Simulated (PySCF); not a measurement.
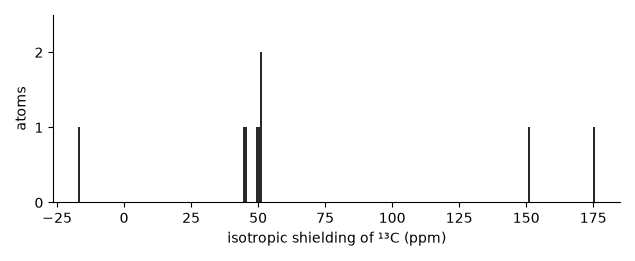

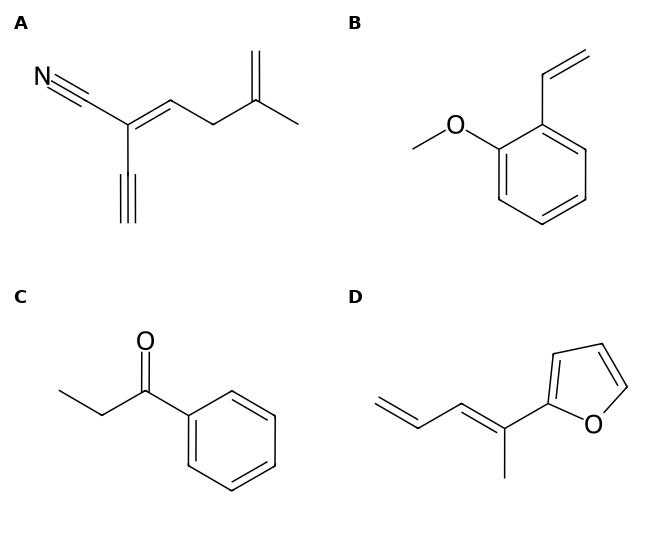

The sticks are computed shieldings of one of the molecules, for one fixed geometry (PBE0-D3(BJ)/def2-SVP) with near-equal lines merged to their mean. Low shielding means a high chemical shift. Method: GIAO PBE0/pcSseg-1 NMR shielding, non-relativistic, gas phase (PySCF 2.14.0).

### Match the spectrum to a structure.

C, `CCC(=O)c1ccccc1`. Its 9 C atoms give lines at −16.8, 44.8, 45.7, 49.7, 50.3, 51.1 (2 atoms), 151.0, 175.4 ppm.

Run times: 4 timed runs behind this (PBE0/pcSseg-1 NMR shielding; inputs of 19 to 20 atoms) took 40 to 45 s of wall time each, on one thread (processor not recorded).
